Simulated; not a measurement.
# How the Ag(111) surface relaxes

A slab of four planes of Ag, cut to show its Ag(111) face. The atoms were relaxed with PBE with D3(BJ) dispersion. Deeper planes are drawn paler.

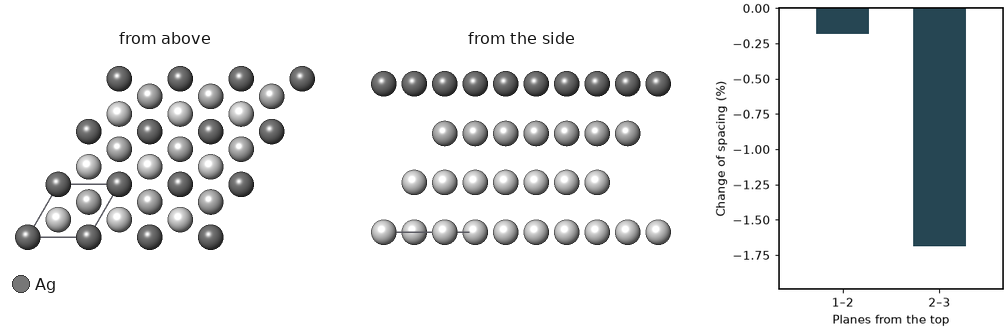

Before relaxing, all planes stood 2.361 Å apart, as in the crystal. The two lowest planes were held in place. The outermost spacing shrinks to 2.357 Å, by 0.2 %, and the one below it shrinks by 1.7 %. A surface atom has nine nearest neighbours, an atom inside the crystal twelve. On many metal surfaces this lack draws the outermost plane inward. The slab is thin and keeps the crystal's measured lattice constant in the plane, not the one that PBE would give, so the percentages describe this slab better than a thick crystal.

Cost of the run (relaxation of atoms, PBE-D3(BJ), Ag, 4 atoms, k-mesh 12×12×1, cutoff 420 eV): 4.5 s of wall time on 4 threads of Intel Xeon 6975P-C (Granite Rapids), shared host.
